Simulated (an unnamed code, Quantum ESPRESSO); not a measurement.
# The work function of Sr(100), 5 layers, one monolayer of Mg on top sites, level by level, part 3 of 5

How much energy does it take to lift an electron out of Sr(100), 5 layers, one monolayer of Mg on top sites, and how far do the settings matter?

Quantum ESPRESSO 7.5; plane-wave DFT, PBE, GBRV ultrasoft pseudopotentials; geometry and cross-check by the unnamed code with PAW datasets.

So far. Step 4 (Electrostatic potential): The vacuum is flat to 2.0 meV/Å, so its level is well defined. Inside the slab the curve depends on the local part of the pseudopotentials; only the vacuum level has a meaning of its own. Step 5 (Macroscopic average): Where the running mean is not flat inside, average.x's window, rounded to the grid, doesn't match the spacings there.

## Step 6: Valence density

The density shows how far the electrons spill into the vacuum.

rho.in reads:

```
&inputpp
  prefix = 'scf'
  outdir = './out'
  filplot = 'rho.dat'
  plot_num = 0
/
```

The run is started by

```console
$ OMP_NUM_THREADS=1 mpirun -n 4 pp.x -in rho.in > rho.out
```

The program printed:

```text
[banner, memory and clock lines left out]
Program POST-PROC v.7.5 starts

          URL

     ./out/scf.save/

     IMPORTANT: XC functional enforced from input :
     Exchange-correlation= PBE
                           (   1   4   3   4   0   0   0)
     Any further DFT definition will be discarded
     Please, verify this is what you really want

     negative rho (up, down):  3.248E-01 0.000E+00

     Adding external electric field

     Computed dipole along edir(3) :
        Dipole               -0.1177 Ry au,         -0.2992 Debye
        Dipole field         -0.0004 Ry au,

        Potential amp.        0.0430 Ry
        Total length         56.5285 bohr

     Calling punch_plot, plot_num =   0
     Writing data to file  rho.dat
     Message from routine chdens:
     namelist plot not found or invalid, exiting
```

This step gave:

| Item | Value |
| --- | --- |
| electrons by integration | 60.00 e |

The valence density, planar mean oscillates, so the rows of the table below give means over windows of 2 Å about each position, cut where the curve ends. Its maxima inside the range that stand out by 2 % of the span (Å: e/Å³): 8.5: 0.341, 11.1: 0.340, 14.7: 0.340, 17.7: 0.340, 20.2: 0.338, 24.0: 0.805. Its minima: 9.8: 0.0463, 12.8: 0.0447, 15.9: 0.0461, 18.9: 0.0476, 22.0: 0.0258.

Mean over planes. Valence density, planar mean against z; means over each step:

```tsv
z (Å)	valence density, planar mean (e/Å³)
2	8.0e-6
4	3.4e-4
6	0.00864
8	0.229
10	0.111
12	0.195
14	0.228
16	0.111
18	0.202
20	0.226
22	0.0507
24	0.253
26	0.00813
28	1.5e-4
30	1.7e-6
```

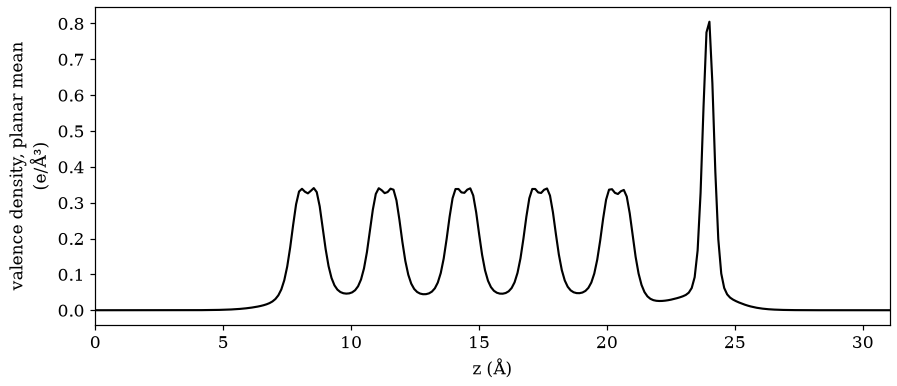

Valence density, planar mean against z.

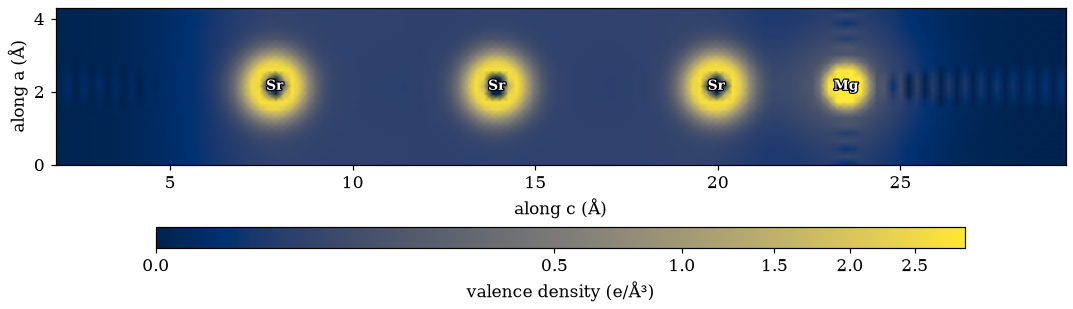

Valence density in the ca plane at fractional y = 0.000, with atoms of Sr and Mg within 0.2 Å of it. It is the smooth field of the valence electrons, not physical close to the nuclei. The map starts off the cell's origin, so that atoms lie inside it. The colour scale is stretched toward low values. The far vacuum is left out of the map.

The density integrates to 60.000 electrons, as the 60 of the input ask.

## Step 7: Projections on atomic orbitals

Projections on atomic orbitals tell which layers and orbitals hold the states near the zero of energy.

pdos.in reads:

```
&projwfc
  prefix = 'scf'
  outdir = './out'
  filpdos = 'pdos'
  Emin = -6.59
  Emax = 5.41
  DeltaE = 0.1
  ngauss = 0
  degauss = 0.01
/
```

The run is started by

```console
$ OMP_NUM_THREADS=1 mpirun -n 4 projwfc.x -in pdos.in > pdos.out
```

The program printed:

```text
[banner, memory and clock lines left out]
Program PROJWFC v.7.5 starts

          URL

     ./out/scf.save/

     IMPORTANT: XC functional enforced from input :
     Exchange-correlation= PBE
                           (   1   4   3   4   0   0   0)
     Any further DFT definition will be discarded
     Please, verify this is what you really want

     negative rho (up, down):  3.248E-01 0.000E+00

     Adding external electric field

     Computed dipole along edir(3) :
        Dipole               -0.1177 Ry au,         -0.2992 Debye
        Dipole field         -0.0004 Ry au,

        Potential amp.        0.0430 Ry
        Total length         56.5285 bohr

     Gaussian broadening (read from input): ngauss,degauss=   0    0.010000

     Calling projwave ....
     one sub-group per band group will be used

     linear algebra parallelized on   4 procs

  Problem Sizes
  natomwfc =           70
  nx       =           35
  nbnd     =           36
  nkstot   =           20
  npwx     =         4246
  nkb      =          109

     Atomic states used for projection
     (read from pseudopotential files):

     state #   1: atom   1 (Sr ), wfc  1 (l=0 m= 1)
     state #   2: atom   1 (Sr ), wfc  2 (l=1 m= 1)
     state #   3: atom   1 (Sr ), wfc  2 (l=1 m= 2)
     state #   4: atom   1 (Sr ), wfc  2 (l=1 m= 3)
     state #   5: atom   1 (Sr ), wfc  3 (l=2 m= 1)
     state #   6: atom   1 (Sr ), wfc  3 (l=2 m= 2)
     state #   7: atom   1 (Sr ), wfc  3 (l=2 m= 3)
     state #   8: atom   1 (Sr ), wfc  3 (l=2 m= 4)
     state #   9: atom   1 (Sr ), wfc  3 (l=2 m= 5)
     state #  10: atom   1 (Sr ), wfc  4 (l=0 m= 1)
     state #  11: atom   1 (Sr ), wfc  5 (l=1 m= 1)
     state #  12: atom   1 (Sr ), wfc  5 (l=1 m= 2)
     state #  13: atom   1 (Sr ), wfc  5 (l=1 m= 3)
     state #  14: atom   2 (Sr ), wfc  1 (l=0 m= 1)
     state #  15: atom   2 (Sr ), wfc  2 (l=1 m= 1)
     state #  16: atom   2 (Sr ), wfc  2 (l=1 m= 2)
     state #  17: atom   2 (Sr ), wfc  2 (l=1 m= 3)
     state #  18: atom   2 (Sr ), wfc  3 (l=2 m= 1)
     state #  19: atom   2 (Sr ), wfc  3 (l=2 m= 2)
     state #  20: atom   2 (Sr ), wfc  3 (l=2 m= 3)
     state #  21: atom   2 (Sr ), wfc  3 (l=2 m= 4)
     state #  22: atom   2 (Sr ), wfc  3 (l=2 m= 5)
     state #  23: atom   2 (Sr ), wfc  4 (l=0 m= 1)
     state #  24: atom   2 (Sr ), wfc  5 (l=1 m= 1)
     state #  25: atom   2 (Sr ), wfc  5 (l=1 m= 2)
     state #  26: atom   2 (Sr ), wfc  5 (l=1 m= 3)
     state #  27: atom   3 (Sr ), wfc  1 (l=0 m= 1)
     state #  28: atom   3 (Sr ), wfc  2 (l=1 m= 1)
     state #  29: atom   3 (Sr ), wfc  2 (l=1 m= 2)
     state #  30: atom   3 (Sr ), wfc  2 (l=1 m= 3)
     state #  31: atom   3 (Sr ), wfc  3 (l=2 m= 1)
     state #  32: atom   3 (Sr ), wfc  3 (l=2 m= 2)
     state #  33: atom   3 (Sr ), wfc  3 (l=2 m= 3)
     state #  34: atom   3 (Sr ), wfc  3 (l=2 m= 4)
     state #  35: atom   3 (Sr ), wfc  3 (l=2 m= 5)
     state #  36: atom   3 (Sr ), wfc  4 (l=0 m= 1)
     state #  37: atom   3 (Sr ), wfc  5 (l=1 m= 1)
     state #  38: atom   3 (Sr ), wfc  5 (l=1 m= 2)
     state #  39: atom   3 (Sr ), wfc  5 (l=1 m= 3)
     state #  40: atom   4 (Sr ), wfc  1 (l=0 m= 1)
     state #  41: atom   4 (Sr ), wfc  2 (l=1 m= 1)
     state #  42: atom   4 (Sr ), wfc  2 (l=1 m= 2)
     state #  43: atom   4 (Sr ), wfc  2 (l=1 m= 3)
     state #  44: atom   4 (Sr ), wfc  3 (l=2 m= 1)
     state #  45: atom   4 (Sr ), wfc  3 (l=2 m= 2)
     state #  46: atom   4 (Sr ), wfc  3 (l=2 m= 3)
     state #  47: atom   4 (Sr ), wfc  3 (l=2 m= 4)
     state #  48: atom   4 (Sr ), wfc  3 (l=2 m= 5)
     state #  49: atom   4 (Sr ), wfc  4 (l=0 m= 1)
     state #  50: atom   4 (Sr ), wfc  5 (l=1 m= 1)
     state #  51: atom   4 (Sr ), wfc  5 (l=1 m= 2)
     state #  52: atom   4 (Sr ), wfc  5 (l=1 m= 3)
     state #  53: atom   5 (Sr ), wfc  1 (l=0 m= 1)
     state #  54: atom   5 (Sr ), wfc  2 (l=1 m= 1)
     state #  55: atom   5 (Sr ), wfc  2 (l=1 m= 2)
     state #  56: atom   5 (Sr ), wfc  2 (l=1 m= 3)
     state #  57: atom   5 (Sr ), wfc  3 (l=2 m= 1)
     state #  58: atom   5 (Sr ), wfc  3 (l=2 m= 2)
     state #  59: atom   5 (Sr ), wfc  3 (l=2 m= 3)
     state #  60: atom   5 (Sr ), wfc  3 (l=2 m= 4)
     state #  61: atom   5 (Sr ), wfc  3 (l=2 m= 5)
     state #  62: atom   5 (Sr ), wfc  4 (l=0 m= 1)
     state #  63: atom   5 (Sr ), wfc  5 (l=1 m= 1)
     state #  64: atom   5 (Sr ), wfc  5 (l=1 m= 2)
     state #  65: atom   5 (Sr ), wfc  5 (l=1 m= 3)
     state #  66: atom   6 (Mg ), wfc  1 (l=0 m= 1)
     state #  67: atom   6 (Mg ), wfc  2 (l=1 m= 1)
     state #  68: atom   6 (Mg ), wfc  2 (l=1 m= 2)
     state #  69: atom   6 (Mg ), wfc  2 (l=1 m= 3)
     state #  70: atom   6 (Mg ), wfc  3 (l=0 m= 1)

[... projections of each state ...]
Lowdin Charges:

     Atom #   1: total charge =   9.9454, s =  2.5465,
     Atom #   1: total charge =   9.9454, p =  6.7186, pz=  2.1829, px=  2.2679, py=  2.2679,
     Atom #   1: total charge =   9.9454, d =  0.6802, dz2=  0.1157, dxz=  0.0945, dyz=  0.0945, dx2-y2=  0.1799, dxy=  0.1956,
     Atom #   2: total charge =  10.0467, s =  2.3657,
     Atom #   2: total charge =  10.0467, p =  6.7539, pz=  2.2574, px=  2.2482, py=  2.2482,
     Atom #   2: total charge =  10.0467, d =  0.9272, dz2=  0.2027, dxz=  0.1724, dyz=  0.1724, dx2-y2=  0.1650, dxy=  0.2148,
     Atom #   3: total charge =   9.9942, s =  2.3641,
     Atom #   3: total charge =   9.9942, p =  6.7302, pz=  2.2445, px=  2.2429, py=  2.2429,
     Atom #   3: total charge =   9.9942, d =  0.8999, dz2=  0.2046, dxz=  0.1645, dyz=  0.1645, dx2-y2=  0.1678, dxy=  0.1984,
     Atom #   4: total charge =  10.0485, s =  2.3585,
     Atom #   4: total charge =  10.0485, p =  6.7588, pz=  2.2597, px=  2.2496, py=  2.2496,
     Atom #   4: total charge =  10.0485, d =  0.9312, dz2=  0.2046, dxz=  0.1797, dyz=  0.1797, dx2-y2=  0.1600, dxy=  0.2071,
     Atom #   5: total charge =  10.3950, s =  2.5301,
     Atom #   5: total charge =  10.3950, p =  6.9980, pz=  2.3941, px=  2.3020, py=  2.3020,
     Atom #   5: total charge =  10.3950, d =  0.8669, dz2=  0.2625, dxz=  0.1473, dyz=  0.1473, dx2-y2=  0.1588, dxy=  0.1511,
     Atom #   6: total charge =   9.4171, s =  3.4183,
     Atom #   6: total charge =   9.4171, p =  5.9988, pz=  1.9992, px=  1.9998, py=  1.9998,
     Atom #   6: total charge =   9.4171, d =  0.0000, dz2=  0.0000, dxz=  0.0000, dyz=  0.0000, dx2-y2=  0.0000, dxy=  0.0000,
     Spilling Parameter:   0.0025
```

Read from the output:

* spilling of the projection: 0.0025

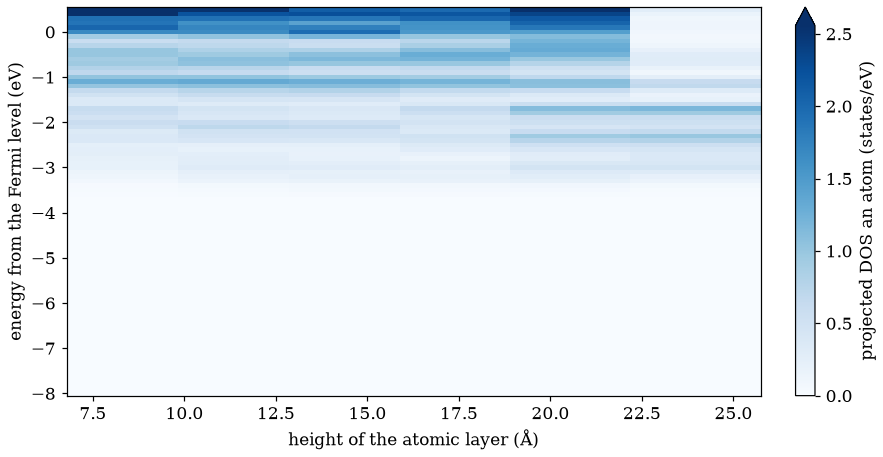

Projected DOS an atom over height of the atomic layer and energy from the Fermi level. Columns are the atomic layers from the bottom up.

The atomic orbitals miss 0.2 % of the occupied states; for empty states the projections can miss much more.

## Step 8: Self-consistent run: open boundaries by the effective screening medium

Open boundaries by another road: assume_isolated = 'esm' with bc1, the slab centred on z = 0.

esm.in reads:

```
&control
  prefix = 'esm'
  outdir = './out'
  pseudo_dir = './pseudo'
  calculation = 'scf'
  tprnfor = .true.
/
&system
  ibrav = 0
  nat = 6
  ntyp = 2
  ecutwfc = 40
  ecutrho = 200
  occupations = 'smearing'
  smearing = 'mv'
  degauss = 0.02
  assume_isolated = 'esm'
  esm_bc = 'bc1'
/
&electrons
  conv_thr = 1e-07
  mixing_beta = 0.4
  electron_maxstep = 120
  mixing_mode = 'local-TF'
/
ATOMIC_SPECIES
  Sr  87.6200  sr_pbe_v1.uspp.F.UPF
  Mg  24.3050  mg_pbe_v1.4.uspp.F.UPF
CELL_PARAMETERS angstrom
  4.29920922960000 0.00000000000000 0.00000000000000
  0.00000000000000 4.29920922960000 0.00000000000000
  0.00000000000000 0.00000000000000 31.16000000000000
ATOMIC_POSITIONS crystal
  Sr  0.000000000000 0.000000000000 -0.251330644979
  Sr  0.500000000000 0.500000000000 -0.153769669379
  Sr  0.000000000000 0.000000000000 -0.056208693779
  Sr  0.500000000000 0.500000000000 0.040099471474
  Sr  0.000000000000 0.000000000000 0.136731861485
  Mg  0.000000000000 0.000000000000 0.251330644979
K_POINTS automatic
  6 6 1 0 0 0
```

The run is started by

```console
$ OMP_NUM_THREADS=1 mpirun -n 4 pw.x -nk 2 -in esm.in > esm.out
```

The program printed:

```text
[banner, memory and clock lines left out]
Program PWSCF v.7.5 starts
[citation notice left out]

[...]
Message from routine setup:
[...]
bravais-lattice index     =            0
     lattice parameter (alat)  =       8.1243  a.u.
     unit-cell volume          =    3886.6122 (a.u.)^3
     number of atoms/cell      =            6
     number of atomic types    =            2
     number of electrons       =        60.00
     number of Kohn-Sham states=           36
     kinetic-energy cutoff     =      40.0000  Ry
     charge density cutoff     =     200.0000  Ry
     scf convergence threshold =      1.0E-07
     mixing beta               =       0.4000
     number of iterations used =            8  local-TF  mixing
     Exchange-correlation=  SLA  PW   PBX  PBC
                           (   1   4   3   4   0   0   0)

     Effective Screening Medium Method
     Boundary Conditions: Vacuum-Slab-Vacuum
     total charge in unit cell        =   0.0000
     grid points for fit at edges     =        4

[...]
PseudoPot. # 1 for Sr read from file:
     ./pseudo/sr_pbe_v1.uspp.F.UPF
     Pseudo is Ultrasoft + core correction, Zval = 10.0
     Generated by new atomic code, or converted to UPF format
     Using radial grid of  883 points,  6 beta functions with:
                l(1) =   0
                l(2) =   0
                l(3) =   1
                l(4) =   1
                l(5) =   2
                l(6) =   2
     Q(r) pseudized with  6 coefficients,  rinner =    1.400   1.400   1.400
                                                       1.400   1.400

     PseudoPot. # 2 for Mg read from file:
     ./pseudo/mg_pbe_v1.4.uspp.F.UPF
     Pseudo is Ultrasoft, Zval = 10.0
     Generated by new atomic code, or converted to UPF format
     Using radial grid of  821 points,  7 beta functions with:
                l(1) =   0
                l(2) =   0
                l(3) =   0
                l(4) =   1
                l(5) =   1
                l(6) =   2
                l(7) =   2
     Q(r) pseudized with  8 coefficients,  rinner =    1.200   1.200   1.200
                                                       1.200   1.200

     atomic species   valence    mass     pseudopotential
     Sr               10.00    87.62000     Sr( 1.00)
     Mg               10.00    24.30500     Mg( 1.00)

      8 Sym. Ops. (no inversion) found

[...]
number of k points=    10  Marzari-Vanderbilt smearing, width (Ry)=  0.0200
[...]
Dense  grid:   185601 G-vectors     FFT dimensions: (  40,  40, 270)

     Smooth grid:   132889 G-vectors     FFT dimensions: (  36,  36, 240)

     Initial potential from superposition of free atoms

     starting charge      59.5315, renormalised to      60.0000

     negative rho (up, down):  3.122E-01 0.000E+00
     Starting wfcs are   70 randomized atomic wfcs

     Self-consistent Calculation

     iteration #  1     ecut=    40.00 Ry     beta= 0.40
     Davidson diagonalization with overlap
     c_bands:  3 eigenvalues not converged
     ethr =  1.00E-02,  avg # of iterations = 12.9

     negative rho (up, down):  3.349E-01 0.000E+00

     total energy              =    -479.65561504 Ry
     estimated scf accuracy    <      79.43927117 Ry

     iteration #  2     ecut=    40.00 Ry     beta= 0.40
[...]
negative rho (up, down):  8.124E-01 0.000E+00

[...]
total energy              =    -464.08222680 Ry
     estimated scf accuracy    <      72.00524326 Ry

     iteration #  3     ecut=    40.00 Ry     beta= 0.40
[...]
c_bands:  3 eigenvalues not converged
     c_bands:  3 eigenvalues not converged
     c_bands:  3 eigenvalues not converged
[...]
negative rho (up, down):  4.719E-01 0.000E+00

[...]
total energy              =    -475.63285909 Ry
     estimated scf accuracy    <      41.83154265 Ry

     iteration #  4     ecut=    40.00 Ry     beta= 0.40
[...]
negative rho (up, down):  3.328E-01 0.000E+00

[...]
total energy              =    -472.92870294 Ry
     estimated scf accuracy    <      25.79494612 Ry

     iteration #  5     ecut=    40.00 Ry     beta= 0.40
[...]
c_bands:  5 eigenvalues not converged
[...]
negative rho (up, down):  3.638E-01 0.000E+00

[...]
total energy              =    -475.32100012 Ry
     estimated scf accuracy    <      21.21100862 Ry

     iteration #  6     ecut=    40.00 Ry     beta= 0.40
[...]
c_bands:  2 eigenvalues not converged
     c_bands:  2 eigenvalues not converged
     c_bands:  4 eigenvalues not converged
     c_bands:  3 eigenvalues not converged
[...]
negative rho (up, down):  3.672E-01 0.000E+00

[...]
total energy              =    -486.60715302 Ry
     estimated scf accuracy    <      86.75175551 Ry

[...]
iteration # 94     ecut=    40.00 Ry     beta= 0.40
[...]
negative rho (up, down):  3.233E-01 0.000E+00

[...]
total energy              =    -475.91974968 Ry
     estimated scf accuracy    <       0.00000040 Ry

     iteration # 95     ecut=    40.00 Ry     beta= 0.40
[...]
negative rho (up, down):  3.233E-01 0.000E+00

[...]
total energy              =    -475.91976266 Ry
     estimated scf accuracy    <       0.00000020 Ry

     iteration # 96     ecut=    40.00 Ry     beta= 0.40
[...]
negative rho (up, down):  3.233E-01 0.000E+00

[...]
total energy              =    -475.91975578 Ry
     estimated scf accuracy    <       0.00000058 Ry

     iteration # 97     ecut=    40.00 Ry     beta= 0.40
[...]
negative rho (up, down):  3.233E-01 0.000E+00

[...]
End of self-consistent calculation

          k = 0.0000 0.0000 0.0000 ( 16579 PWs)   bands (ev):

   -79.6855 -46.4625 -46.4470 -46.4470 -39.9821 -39.7196 -39.4452 -39.4083
   -39.3553 -21.9978 -21.8785 -21.8785 -21.7013 -21.6435 -21.6435 -21.4731
   -21.3893 -21.3893 -21.3817 -21.3357 -21.3357 -21.3193 -21.2884 -21.2884
    -6.3250  -6.0784  -5.6879  -5.0653  -4.2904  -3.6423  -2.4558  -2.3875
    -2.3804  -2.1705  -1.7819  -1.5546

          k = 0.0000 0.1667 0.0000 ( 16595 PWs)   bands (ev):

   -79.6855 -46.4625 -46.4471 -46.4470 -39.9811 -39.7185 -39.4440 -39.4074
   -39.3544 -21.9953 -21.9024 -21.8764 -21.6987 -21.6679 -21.6414 -21.4680
   -21.4246 -21.3853 -21.3717 -21.3609 -21.3349 -21.3188 -21.3082 -21.2875
    -6.0519  -5.8368  -5.4438  -4.8244  -4.0530  -3.3942  -2.4267  -2.3241
    -2.2592  -2.2008  -1.8657  -1.6231

[...]
the Fermi energy is    -2.8141 ev

!    total energy              =    -475.91976146 Ry
     estimated scf accuracy    <       0.00000006 Ry
     smearing contrib. (-TS)   =      -0.00323850 Ry
     internal energy E=F+TS    =    -475.91652295 Ry

     The total energy is F=E-TS. E is the sum of the following terms:
     one-electron contribution =    7682.14728403 Ry
     hartree contribution      =   -3856.65685227 Ry
     xc contribution           =    -107.21345760 Ry
     ewald contribution        =   -4194.19349712 Ry

     convergence has been achieved in  97 iterations

     negative rho (up, down):  3.233E-01 0.000E+00

     Forces acting on atoms (cartesian axes, Ry/au):

     atom    1 type  1   force =     0.00000000    0.00000000    0.00293960
     atom    2 type  1   force =     0.00000000    0.00000000   -0.00215325
     atom    3 type  1   force =     0.00000000    0.00000000   -0.00107482
     atom    4 type  1   force =     0.00000000    0.00000000    0.00003504
     atom    5 type  1   force =     0.00000000    0.00000000    0.00008376
     atom    6 type  2   force =     0.00000000    0.00000000    0.00003120

     Total force =     0.003800     Total SCF correction =     0.000821
     SCF correction compared to forces is large: reduce conv_thr to get better values

[...]
```

This step gave:

| Quantity | Value |
| --- | --- |
| Fermi energy | -2.814 eV |
| vacuum line at the lower end of the cell, over the Fermi level | 2.508 eV |
| vacuum line at the upper end of the cell, over the Fermi level | 3.120 eV |

The potential energy, planar mean oscillates, so the rows of the table below give means over windows of 3.06 Å about each position, cut where the curve ends. Its maxima inside the range that stand out by 2 % of the span (Å: eV): -6.3: 0.769, -3.2: 0.705, -0.2: 0.657, 2.8: 0.786, 6.3: 2.52. Its minima: -7.8: -12.6, -4.8: -12.1, -1.7: -12.3, 1.3: -12.2, 4.3: -12.5, 7.8: -3.99.

Electrostatic potential energy of an electron; zero at the Fermi level. Potential energy, planar mean against z; means over each step:

```tsv
z (Å)	potential energy, planar mean (eV)
-14.05	2.51
-10.99	2.27
-7.93	-4.17
-4.87	-3.94
-1.81	-4.00
1.25	-3.93
4.31	-3.98
7.37	0.0364
10.43	2.87
13.49	3.12
```

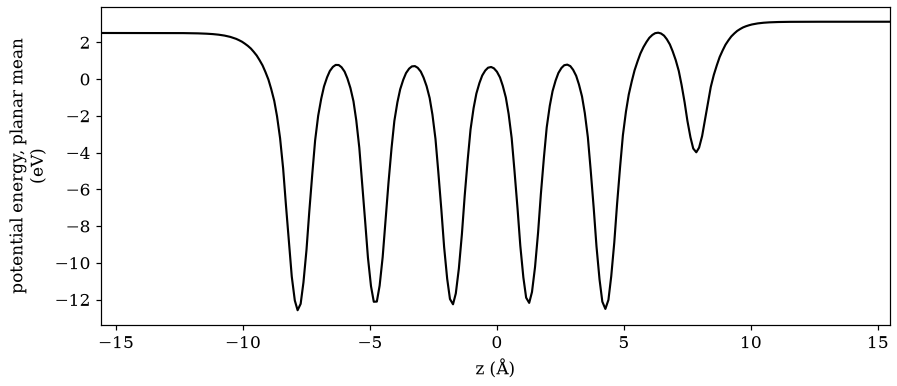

Potential energy, planar mean, plotted against z.

The vacuum levels are read from the outermost 0.7 Å of the cell on either side.

The run needed 97 iterations to bring the estimated error under 1e-07 Ry; the largest force on any atom, held or free, is 0.08 eV/Å.

The upper level is 3.120 eV against 3.119 eV from the periodic run.

(Continued in part 4 of 5.)

[Logs are printed without paths, hosts, clocks, repeated set-up lines and the standing remarks that a program may print on its own settings, such as how far it seeks lower states.]

[Hosts, paths, dates, database ids (printed as entryN), source tags and the programs' standing remarks are cut or masked in the printed files.]

[Maps of the electrostatic potential energy from the unnamed code leave out the sawtooth potential of an applied field or a dipole correction, so their vacuum need not be flat; planar profiles and work functions include it.]
